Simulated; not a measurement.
# 1T-MgBr2 4 layers, AA: dipole of the cell against applied field, fitted and tested on a withheld row

System: 1T-MgBr2 4 layers, AA, 8 Br and 4 Mg in the cell. Cell as run: a = 3.821, b = 3.821, c = 39.893 Å, angles 90.0, 90.0, 120.0°, 12 atoms. From the study “4-layer 1T-MgBr2 (AA) in a perpendicular field”.

Method: plane-wave DFT, PBE-D3(BJ), built-in PAW (set soft_1); response to a field along the normal, atoms held; PAW set soft_1. The program's warnings: xc potential rough in thin density. Semilocal functionals give gaps that are too small, and excitons are not included. Spin-orbit coupling is left out.

Results; the value marked ? is withheld:

```
applied field (V/Å)  dipole of the cell (e·Å)
               -0.1                   -0.1213
                  0                    0.0000
                0.1                         ?
                0.2                    0.2427
                0.3                    0.3641
```

Q: Choose a law, fit it, and give the withheld dipole of the cell (applied field = 0.1 V/Å).

**Law.** In a weak field the induced dipole is proportional to the field, so the points should lie on a straight line whose intercept is the permanent dipole. In symbols, p = c0 + c1 F, with dipole of the cell in e·Å.

**Fit.** Least squares on 4 rows: the means are 0.1 for F and 0.121375 for the value; the sums about the means are Sxx = 0.1 and Sxy = 0.12135. So c1 = Sxy/Sxx = 1.2135 and c0 = 0.121375 − c1 × 0.1 = 2.5000e-5.

```
applied field (V/Å)  computed       fit  computed − fit
               -0.1   -0.1213  -0.12133         0.00003
                  0    0.0000   0.00003        -0.00003
                0.2    0.2427   0.24273        -0.00003
                0.3    0.3641   0.36407         0.00002
```

The slope, 1.21 e Å²/V, is the response of the cell; times 14.40 eV Å it is a polarisability volume α of 17.5 Å³. Over the cell's area of 12.64 Å², 4πα/A = 17.4 Å, which in a slab model is d (1 − 1/ε).

**Prediction.** At applied field = 0.1 V/Å the law predicts 0.12138 e·Å. The computed value is 0.1213 e·Å, 0.00008 below the prediction (0.1 % of it). The row lies between fitted rows, so this is an interpolation. The miss is 3 times the rms residual of the fit, 0.00003.

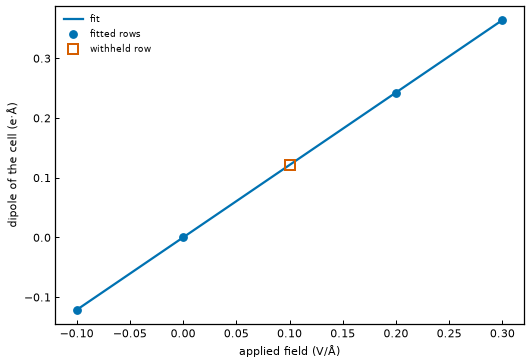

The rows, the fitted law and the withheld row.

Wall times in the study that this comes from, which may hold more runs than are used here (PBE-D3(BJ), MgBr2, 12 atoms, k-mesh 12×12×1, cutoff 420 eV), all on 4 threads of Arm Neoverse V1, shared host:

| run | runs | wall time |
| --- | --- | --- |
| SCF, bands and DOS | 1 | 44 s |
| SCF and bands | 4 | 44 to 49 s each |

[Logs are printed without paths, hosts, clocks, repeated set-up lines and the standing remarks that a program may print on its own settings, such as how far it seeks lower states.]

[Hosts, paths, dates, database ids (printed as entryN), source tags and the programs' standing remarks are cut or masked in the printed files.]

[Maps of the electrostatic potential energy from the program leave out the sawtooth potential of an applied field or a dipole correction, so their vacuum need not be flat; planar profiles and work functions include it.]
